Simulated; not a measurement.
## Run report: ScIr$_{2}$, single-point calculation

ScIr$_{2}$ (Fd-3m, 6 atoms in the cell), computed with DFT PBEsol, scalar-relativistic, plane waves, PAW, no spin polarisation.

Figures and captions count atoms from 1; the log counts them from 0 in places.

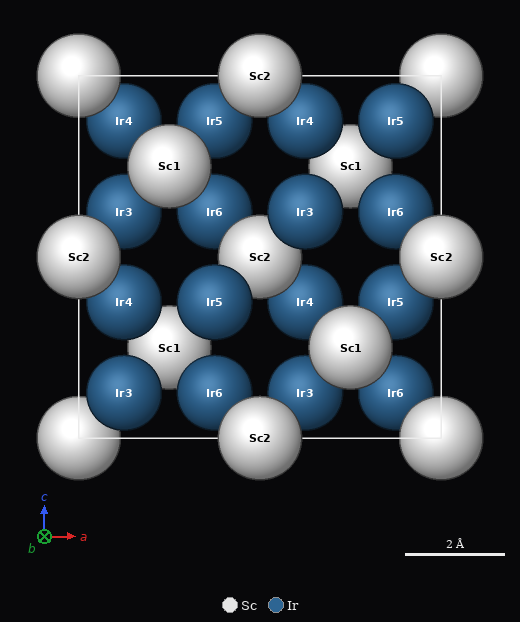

**Figure 1.** The structure as given in the input (spheres-only view of the cell 4 times as large as that of the calculation, set on its symmetry axes, along the b axis; atoms are numbered from 1 in the order of the input).

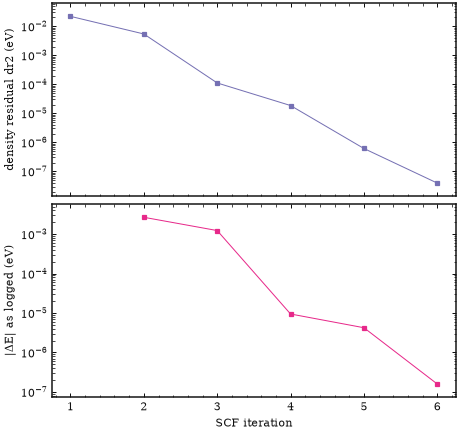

**Figure 2.** Convergence of the self-consistent field: density residual dr2 and size of the energy change against the SCF iteration. The residual falls at every step.

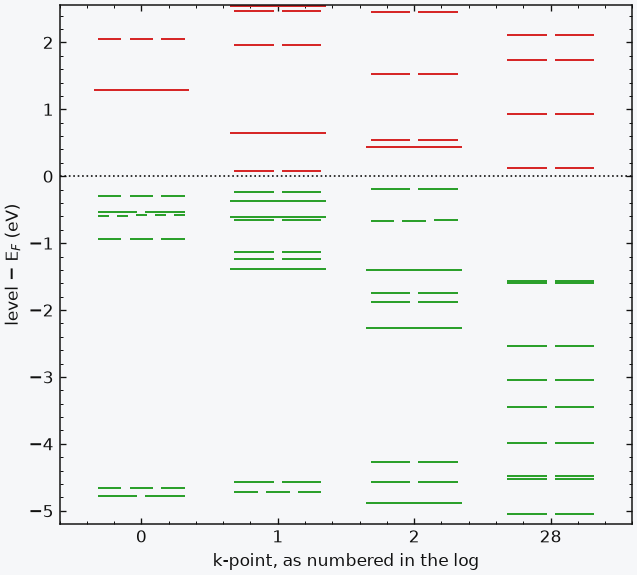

**Figure 3.** Kohn–Sham levels near the Fermi level (dotted) at the few k-points that the log prints; levels within 0.02 eV of each other stand side by side. The system is metallic on the full mesh.

These pictures come from the run below.

### The input
```yaml
crystal:
  lattice:
    - [0.0, 3.674000839, 3.674000839]
    - [3.674000839, 0.0, 3.674000839]
    - [3.674000839, 3.674000839, 0.0]
  atoms:
    - { symbol: Sc, position: [0.75, 0.75, 0.75] }
    - { symbol: Sc, position: [0.5, 0.5, 0.5] }
    - { symbol: Ir, position: [0.125, 0.125, 0.125] }
    - { symbol: Ir, position: [0.625, 0.125, 0.125] }
    - { symbol: Ir, position: [0.125, 0.625, 0.125] }
    - { symbol: Ir, position: [0.125, 0.125, 0.625] }
basis:
  ecutwfc: 420
  ecutrho_ratio: 4
kpoints:
  mp_grid: { grid: [8, 8, 8] }
hamiltonian:
  xc: pbesol
scf:
  occupations: { method: gaussian, width: 0.05 }
output:
  forces: true
  stress: true
  eigenvalues: true
```

Command:
```bash
dft run input.yaml --threads 8 --pin off --max-ram 15360MiB --backend cpu --events-out ev --progress --plain --runs-dir out
```

### What the program printed
```
Engine: dft, aarch64-unknown-linux-gnu
Pseudopotentials: kind: paw
Pseudopotential: Sc, paw, valence charge 11, recommended cutoff 420 eV (normal), Sc.paw
Pseudopotential: Ir, paw, valence charge 17, recommended cutoff 420 eV (normal), Ir.paw
Functional definition: PBEsol
  exchange = pbesol_x
  correlation = pbesol_c
Crystal: 6 atoms, lattice volume = 99.185 Å³
Basis set: ecut = 420 eV, 1917 PW (Γ), exchange–correlation on 72×72×72 points (8 copies of the dense FFT grid, shifted against one another)
Bands: 54, of which v1, the nominal top of the filled ones, is band 45 counted from 1 (44 counted from 0)
Symmetry: 48 space group operations
Space group: Fd-3m (ITA 227), of the structure as read, at distance tolerance 4.6e-5 Å
k-points: 29 of 512
Non-local potential: Sc, projectors of the file, l = 0: 3, l = 1: 2, l = 2: 3, l = 3: 1
Non-local potential: Ir, projectors of the file, l = 0: 3, l = 1: 2, l = 2: 2, l = 3: 1
PAW form: soft (Blöchl's): semilocal exchange-correlation on the pseudo side does not see the compensation charge
PAW frozen core: Sc, regenerated for the run's functional, and the local potential with it (the file was generated under x = pbe(κ = 0.804, μ = 0.2195149727645171), c = pbe(β = 0.06672455060314922))
PAW frozen core: Ir, regenerated for the run's functional, and the local potential with it (the file was generated under x = pbe(κ = 0.804, μ = 0.2195149727645171), c = pbe(β = 0.06672455060314922))
PAW one-centre angular grid: Sc, 590 points (default); XC on 64 Gauss nodes
PAW one-centre angular grid: Ir, 590 points (default); XC on 64 Gauss nodes
Initial density: superposition of atomic densities (neutral atoms: chi_scale 0, normalization atom), corrected by the library's trained network
Initial wavefunctions: pseudopotential atomic-orbital guess
Functional: x = pbesol(κ = 0.804, μ = 0.12345679012345678), c = pbesol(β = 0.046)
SCF iter   1: F=—  HF=-51423.231491 eV  |F-HF|=—  |Δ(HF+E_count)|=         —  Δρ=5.72e-3  dr2=2.19e-2  ethr=1.77e-3  ⟨swp⟩=4.0  Hψ=4813  notcnv=0  defer=1
preconditioner: auto → Kerker (q_TF=auto, 2.684 Å⁻¹)  [metal: Δε(μ)=0.040 eV  Ē_g=5.122 eV  σ=0.050 eV  W_gap=0.37  n_scr=26 (ndim 8)  ℏωp=24.2 eV  f_vac=0.000  D(μ)=4.05/eV (n_scr^D=26)]
SCF iter   2: F=—  HF=-51423.228819 eV  |F-HF|=—  |Δ(HF+E_count)|=   2.67e-3  Δρ=2.94e-3  dr2=5.41e-3  ethr=2.43e-5  ⟨swp⟩=2.1  Hψ=2595  notcnv=0  defer=81
SCF iter   3: F=—  HF=-51423.227586 eV  |F-HF|=—  |Δ(HF+E_count)|=   1.23e-3  Δρ=4.30e-4  dr2=1.11e-4  ethr=6.01e-6  ⟨swp⟩=2.1  Hψ=2396  notcnv=0  defer=81
SCF iter   4: F=—  HF=-51423.227577 eV  |F-HF|=—  |Δ(HF+E_count)|=   9.43e-6  Δρ=1.02e-4  dr2=1.85e-5  ethr=1.23e-7  ⟨swp⟩=2.2  Hψ=2646  notcnv=0  defer=81
SCF iter   5: F=—  HF=-51423.227581 eV  |F-HF|=—  |Δ(HF+E_count)|=   4.23e-6  Δρ=2.66e-5  dr2=6.12e-7  ethr=2.06e-8  ⟨swp⟩=2.1  Hψ=1838  notcnv=0  defer=81
SCF iter   6: F=-51423.227581 eV  HF=-51423.227581 eV  |F-HF|=2.51e-8  |Δ(HF+E_count)|=   1.58e-7  Δρ=6.80e-6  dr2=3.93e-8  ethr=1.11e-10  ⟨swp⟩=7.6  Hψ=5588  notcnv=0
SCF 1 converged in 6 iterations: F = -51423.227581 eV  dr2 = 3.93e-8
  greatest PAW one-centre occupation: 1.000 electrons in one spin orbital (limit 2), on the Ir atom at site 5 (counted from 0), in its partial waves of l = 0
SCF converged after 6 iterations
Free energy (F): -51423.227581 eV
Harris-Foulkes:  -51423.227581 eV  (|F-HF|=2.51e-8)
Internal energy: -51423.222594 eV  (E = F + TS)
E sigma→0 (E₀):  -51423.225087 eV
Entropy (-TS):   -0.004986 eV (-0.831 meV/atom)
Fermi energy:    19.071706 eV
--- Per-component energies (eV) ---
  E_band       = -875.731699
  E_kinetic    = 3015.767936
  E_local      = -7311.638328  (includes V_loc(G=0)·N_el)
  E_nonlocal   = 470.194334
  E_hartree    = 2788.993912
  E_xc         = -1274.622340
  E_vxc        = -1458.462968  (∫ρ·V_xc dr)
  E_paw        = -38218.619360  (= ΣΔE_a)
  E_vpaw       = -1169.570282  (= ΣTr[D̂ρ^β])
  E_aug_tail   = 0.000253  (compensation charges beyond the density's cutoff)
  E_ewald      = -10894.618190
  E_core_change = 1.319189  (= ΣΔE_core)
  E_smearing   = -0.004986  (= −TS)
  E_closure    = -0.000000  (closes the sum)
  Σ components = -51423.227581   (vs F -51423.227581, Δ=0.00e0)
--- Forces (eV/Å), atoms counted from 1 ---
  atom   1  Sc    -0.00000000     0.00000000    -0.00000000
  atom   2  Sc     0.00000000     0.00000000    -0.00000000
  atom   3  Ir     0.00000000    -0.00000000    -0.00000000
  atom   4  Ir     0.00000000    -0.00000000     0.00000000
  atom   5  Ir     0.00000000    -0.00000000     0.00000000
  atom   6  Ir     0.00000000    -0.00000000    -0.00000000
  max |Σ_I F_I| component: 8.10e-18 eV/Å
--- Stress (GPa, compression-positive) ---
       -2.285390       0.000000      -0.000000
        0.000000      -2.285390      -0.000000
       -0.000000       0.000000      -2.285390
  P = ⅓ Tr σ = -2.2854 GPa (-22.854 kbar)
--- Band table (eV; the first three rows and the last of 29) ---
  k-point 0: bands = ["-73.1143", "-73.0334", "-73.0334", "-73.0334", "-30.7972", "-30.3849", "-30.3278", "-30.1912", "-30.1912", "-30.1912", "-29.9753", "-29.9753", "-29.6368", "-29.6368", "-29.6368", "-29.6191", "-29.6191", "-29.6191", "-9.1517", "-9.1517", "-9.1517", "-9.0045", "-9.0045", "-9.0045", "9.4952", "12.0722", "12.8017", "12.8017", "12.8017", "14.2887", "14.2887", "14.4129", "14.4129", "14.4129", "18.1318", "18.1318", "18.1318", "18.4733", "18.4733", "18.4884", "18.4884", "18.4884", "18.5298", "18.5298", "18.7776", "18.7776", "18.7776", "20.3627", "21.1272", "21.1272", "21.1272", "21.6844", "21.6844", "21.6844"]
  k-point 1: bands = ["-73.1121", "-73.0357", "-73.0334", "-73.0334", "-30.7728", "-30.3868", "-30.3295", "-30.1847", "-30.1804", "-30.1804", "-29.9697", "-29.9697", "-29.6672", "-29.6461", "-29.6461", "-29.6272", "-29.6272", "-29.6191", "-9.1533", "-9.1533", "-9.1497", "-9.0076", "-9.0026", "-9.0026", "9.6651", "12.2051", "12.8533", "12.9052", "12.9052", "14.3459", "14.3483", "14.3483", "14.5026", "14.5026", "17.6908", "17.8339", "17.8339", "17.9330", "17.9330", "18.4160", "18.4160", "18.4688", "18.7081", "18.8356", "18.8356", "19.1441", "19.1441", "19.7138", "21.0364", "21.0364", "21.5366", "21.5366", "21.6178", "21.6843"]
  k-point 2: bands = ["-73.1059", "-73.0420", "-73.0334", "-73.0334", "-30.7088", "-30.3895", "-30.3348", "-30.1667", "-30.1543", "-30.1543", "-29.9494", "-29.9494", "-29.7488", "-29.6916", "-29.6916", "-29.6305", "-29.6305", "-29.6190", "-9.1570", "-9.1570", "-9.1476", "-9.0122", "-8.9983", "-8.9983", "10.1225", "12.5641", "13.0320", "13.1667", "13.1667", "14.1843", "14.5085", "14.5085", "14.8083", "14.8083", "16.8069", "17.1889", "17.1889", "17.3317", "17.3317", "17.6759", "18.4071", "18.4071", "18.4222", "18.8769", "18.8769", "19.5040", "19.6202", "19.6202", "20.6035", "20.6035", "21.5245", "21.5245", "21.6840", "22.0877"]
  k-point 28: bands = ["-73.0740", "-73.0740", "-73.0335", "-73.0335", "-30.3842", "-30.3842", "-30.3703", "-30.3703", "-30.0168", "-30.0168", "-29.9007", "-29.9007", "-29.8530", "-29.8530", "-29.7025", "-29.7025", "-29.6965", "-29.6965", "-9.1808", "-9.1808", "-9.0782", "-9.0782", "-8.9772", "-8.9772", "12.4890", "12.4890", "14.0217", "14.0217", "14.5526", "14.5526", "14.5858", "14.5858", "15.0870", "15.0870", "15.6236", "15.6236", "16.0328", "16.0328", "16.5317", "16.5317", "17.4696", "17.4696", "17.5129", "17.5129", "19.1957", "19.1957", "19.9999", "19.9999", "20.8136", "20.8136", "21.1830", "21.1830", "21.9771", "21.9771"]
```

### Summary

| quantity | value |
| --- | --- |
| outcome | converged |
| space group (tolerance 0.01 Å) | Fd-3m (227) |
| electrons treated | 90 |
| free energy | −51423.2276 eV |
| Fermi energy | 19.072 eV |
| gap on the k-point mesh | none (metallic) |
| pressure | −2.29 GPa |
| largest force (length of the vector) | under 0.001 eV/Å |
| hardware | 8 threads of Arm Neoverse N1, 98 GiB of memory available, shared host |
| wall time | 2.4 s (CPU time 15 s) |
| peak memory | 0.61 GiB |

### Remarks

Spin–orbit coupling is left out, which matters for Ir.
